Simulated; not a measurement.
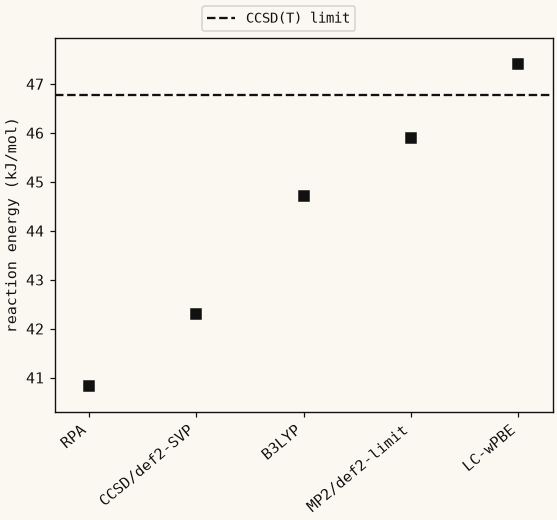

Electronic reaction energy of CH₆BP (CBP) + ZnNH₃ ([NH2][ZnH]) → ZnPNH₄ (P[NH][ZnH]) + CH₅B (BC) (SMILES in brackets) at several levels (functionals in def2-TZVPP unless a basis is named), isolated molecules at PBE0-D4 triple-zeta geometries, minima by their frequencies, no zero-point or thermal terms. The line is frozen-core CCSD(T) at the basis limit (MP2 extrapolated from triple and quadruple zeta, plus CCSD(T) less MP2 in a smaller set). Choice of cores on heavy atoms: Zn/Cu 3s3p. RPA holds a correlation term that converges slowly with the basis, so part of the distance to the limit is basis error. The distance of CCSD/def2-SVP to the limit includes basis error.

Question: Which level comes closest to the line (CCSD(T) limit), and which misses most?

Answer: Closest LC-wPBE (47.4 kJ/mol), against 46.8 kJ/mol; farthest RPA (40.8 kJ/mol).

Question: Give the values.

Answer:
| level | kJ/mol | less CCSD(T) limit |
| --- | --- | --- |
| RPA | 40.8 | −5.9 |
| CCSD/def2-SVP | 42.3 | −4.5 |
| B3LYP | 44.7 | −2.1 |
| MP2/def2-limit | 45.9 | −0.9 |
| LC-wPBE | 47.4 | 0.6 |
| CCSD(T) limit | 46.8 | 0.0 |

Caveats: no scalar relativity up to krypton.
